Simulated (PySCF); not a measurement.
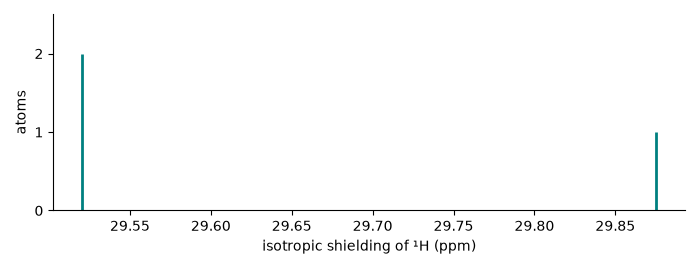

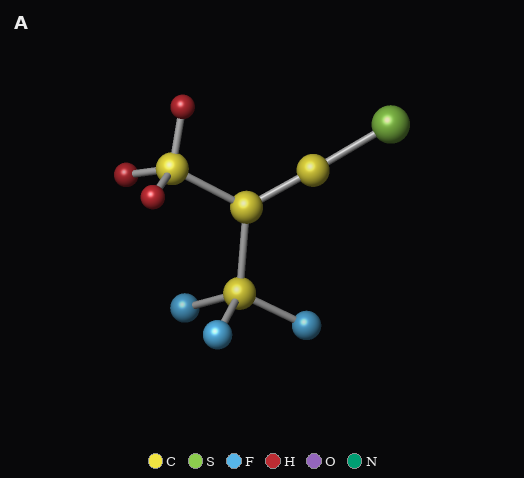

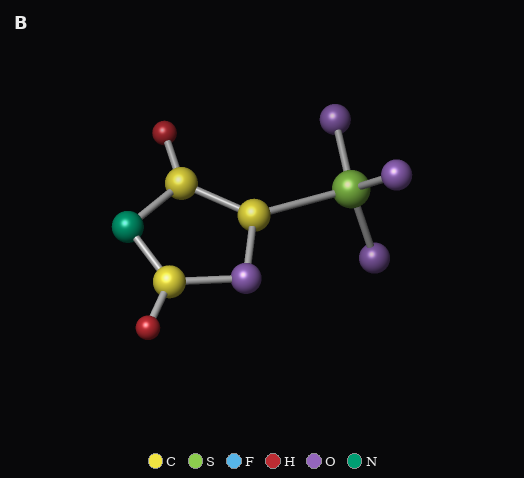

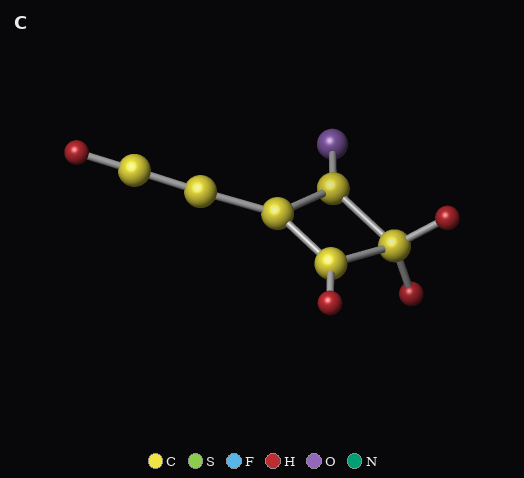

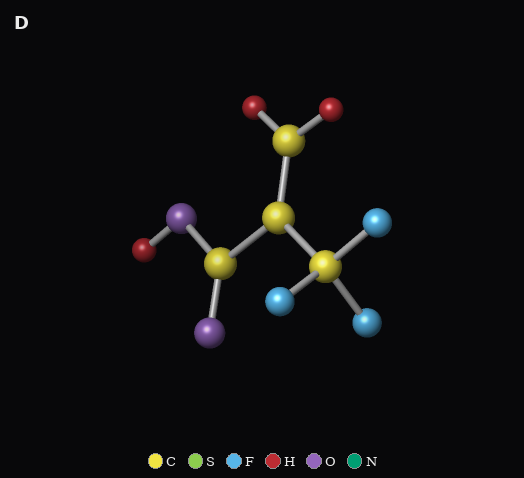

The sticks are computed shieldings of one of the molecules, for one fixed geometry (GFN2-xTB) with near-equal lines merged to their mean. Low shielding means a high chemical shift. Method: GIAO PBE0/pcSseg-1 NMR shielding, non-relativistic, gas phase (PySCF 2.14.0).

Which molecule gives this pattern?

Answer. A, `CC(=C=S)C(F)(F)F`. Its 3 H atoms give lines at 29.52 (2 atoms), 29.88 ppm.

Cost: 4 timed runs behind this (PBE0/pcSseg-1 NMR shielding; inputs of 11 to 12 atoms) needed 11 to 23 s of wall time each, on one thread of AMD EPYC 9R45 or Intel Xeon Platinum 8488C. The hosts were shared, so the times are rough.
